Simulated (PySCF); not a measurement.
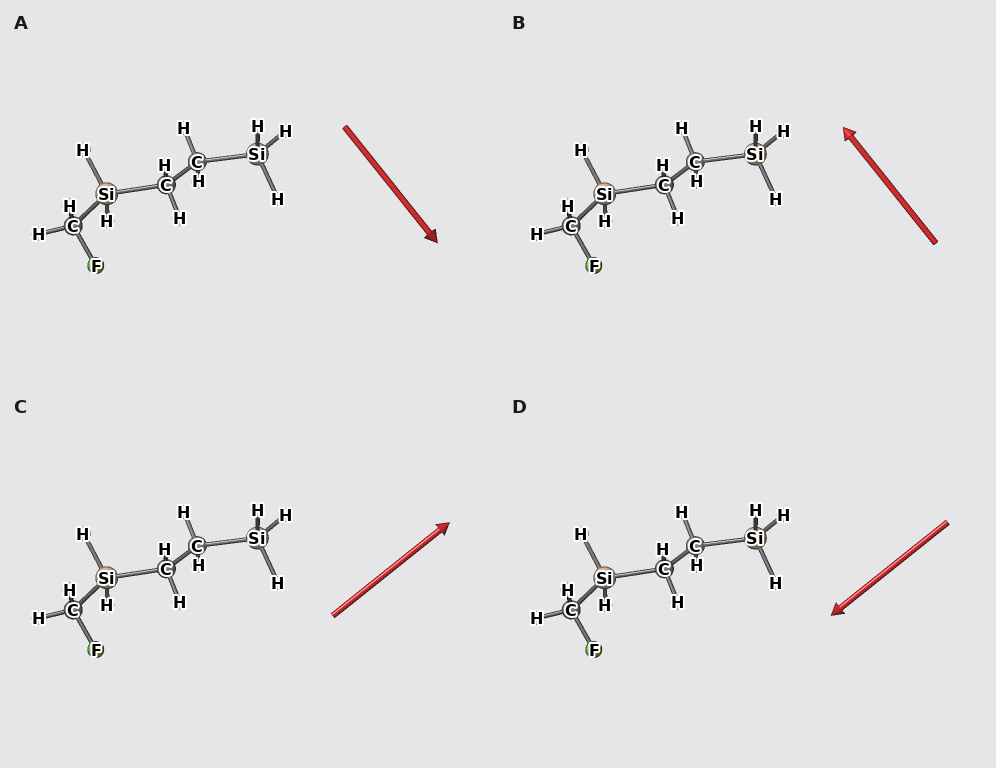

The same molecule four times, each with an arrow. The geometry was computed by an optimisation with PBE0-D3(BJ)/def2-SVP. No frequency run is at hand to confirm it as a minimum. Properties computed with BP86/pcSseg-1, gas phase (PySCF 2.14.0).

### Which arrow points along the dipole moment, from the negative to the positive end?

B. The dipole moment is 1.56 D.

The BP86/pcSseg-1 NMR shielding run behind this (17 atoms in its input) took 27 s (wall time) on one thread (processor not recorded).
